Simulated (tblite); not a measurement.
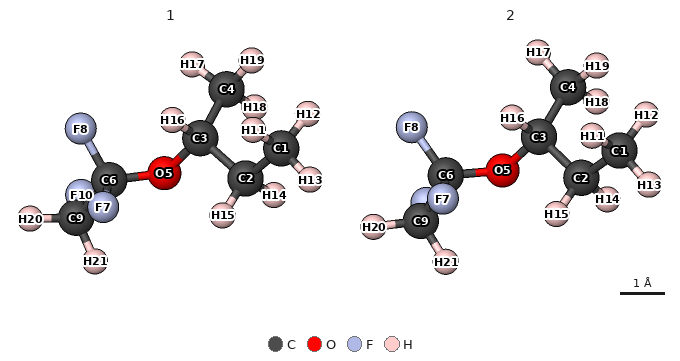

Two geometries of C₆H₁₁F₃O, drawn at one scale. One is the start of a relaxation, the other its converged end. Style: ball-and-stick. Shown from a free direction.

These are results of tblite, GFN2-xTB geometry optimisation, gas phase, not measurements. 

> Which of the two is the end point?

Structure 1 is the relaxed one. The largest moves after the best rigid fit, 0.36 Å, are those of F8 and H17. By element the largest moves are H 0.36 Å, F 0.35 Å, C 0.16 Å, O 0.09 Å. Among the contacts that change: C3–O5 1.372 → 1.458 Å, C2–H15 1.130 → 1.092 Å, C1–H11 1.125 → 1.087 Å, C3–H16 1.128 → 1.096 Å. Bond angles that change, for instance: F7–C6–F8 112.0° → 102.4°, C4–C3–O5 116.3° → 107.5°, O5–C6–C9 105.6° → 112.1°. After 76 geometry steps the energy has fallen by 0.624 eV. The run took 0.46 s on 1 thread of Arm Neoverse V2, with other jobs on the host.
